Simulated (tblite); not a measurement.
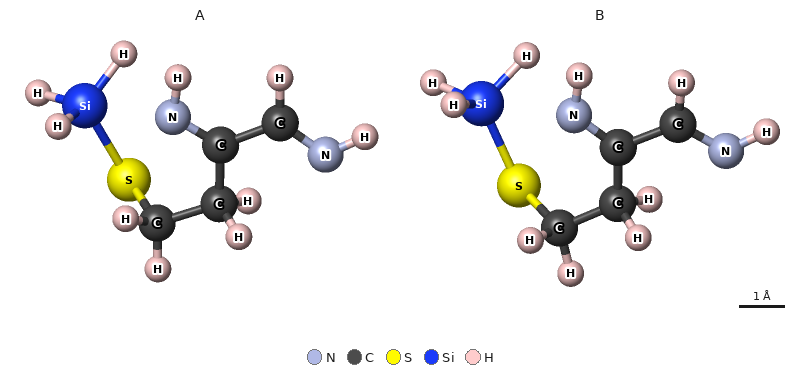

Two geometries of C₄H₁₀N₂SSi, drawn at one scale. One is the start of a relaxation, the other its converged end. The picture is a ball-and-stick view, seen at a tilt.

Computed with GFN2-xTB geometry optimisation, gas phase (tblite). 

> Which one is relaxed?

Structure A is the relaxed one. The largest moves after the best rigid fit, 0.50 Å, are those of H atoms. Largest moves by element: H 0.50 Å, S 0.32 Å, N 0.19 Å, Si 0.17 Å, C 0.13 Å. Among the contacts that change: N–Si 3.022 → 2.719 Å, C–H 1.140 → 1.089 Å, C–S 1.779 → 1.827 Å, C–C 1.448 → 1.491 Å. Bond angles that change, for instance: C–S–Si 118.7° → 103.5°, S–Si–H 113.2° → 100.8°, C–C–N 114.5° → 122.9°. Among other motions, groups turn about C–S by about 25°. The energy falls by 0.793 eV in 99 geometry steps.

Cost: the GFN2-xTB geometry optimisation behind this (18 atoms in its input) took 0.84 s on one thread of Intel Xeon Platinum 8488C, with a peak memory of 0.18 GiB. The host was shared, so the time is rough.
